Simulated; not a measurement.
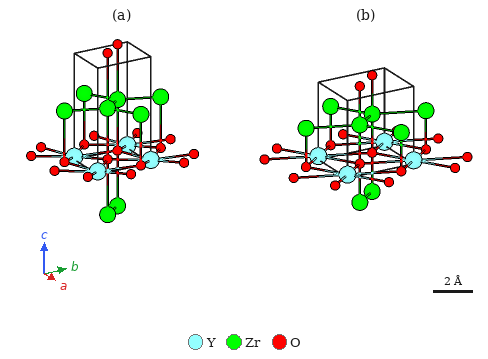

The structure of a crystal of YZr2O2 (a generated structure, set up in P6mm) (coarse preliminary run) before (left) and after (right) a relaxation, at one scale.

The picture is a ball-and-stick view of the cell of the calculation, seen slightly off an axis.

These are results of an electronic-structure code, DFT PBE, scalar-relativistic, plane waves, PAW, not measurements.

The input:
```yaml
crystal:
  lattice:
    - [4.06004652, 0.0, 0.0]
    - [-2.03002326, 3.51610343, 0.0]
    - [0.0, 0.0, 5.62155666]
  atoms:
    - { symbol: "Y", position: [0.0, 0.0, 0.02854858] }
    - { symbol: Zr, position: [0.33333333, 0.66666667, 0.53974803] }
    - { symbol: Zr, position: [0.66666667, 0.33333333, 0.53974803] }
    - { symbol: O, position: [0.33333333, 0.66666667, 0.05980946] }
    - { symbol: O, position: [0.66666667, 0.33333333, 0.05980946] }
basis:
  ecutwfc: 420
kpoints:
  mp_grid: { grid: [6, 6, 4] }
hamiltonian:
  xc: pbe
scf:
  occupations: { method: gaussian, width: 0.1 }
  lower_state_search: "off"
output:
  forces: true
  stress: true
  eigenvalues: true
relax:
  adjacent_minimum: "off"
  f_tol: 0.04
  max_steps: 70
  cell: { stress_tol: 0.4 }
```

Run as
```bash
dft run input.yaml --threads 1 --pin off --max-ram 2560MiB --backend cpu --events-out ev --progress --plain --runs-dir out
```

Question: Summarise the run.

Answer: The energy falls by 6.959 eV per cell of the calculation in 13 accepted moves (15 points after the start). The largest force component goes from 0.59 to 0.0027 eV/Å. The pressure goes from 11.79 to 0.08 GPa. The SCF was repeated twice at an unchanged geometry on a basis and grid sized afresh for the cell, which shifted the energy by 0.343 eV per cell of the calculation at most. Y1 moves most relative to the cell: 0.069 Å along +c. Largest moves by element: Y 0.069 Å, O 0.058 Å, Zr 0.024 Å. Cell: a = b 4.060 → 5.058 Å (+24.6 %), c 5.622 → 4.096 Å (−27.1 %). Volume +13.1 %. Among the contacts that change: Zr2–O4 2.924 → 2.048 Å, Zr2–O4 (another image) 2.698 → 2.048 Å, Zr2–Zr3 2.344 → 2.920 Å, Y1–O4 2.351 → 2.920 Å. Among the angles between lasting bonds that change: O4–Y1–O5 171.4° → 180.0°, Y1–O4–Zr2 85.7° → 90.0°, Y1–O4–Zr2 94.3° → 90.0°. The space group (tolerance 0.01 Å) goes from P6mm (No. 183) to P6/mmm (No. 191).

Cost: the PBE cell relaxation behind this (5 atoms in its input) took 1.7 min (wall time) on one thread of Intel Xeon at 2.7 GHz, with a peak memory of 0.39 GiB. The host was shared with other jobs. The program was a development build.
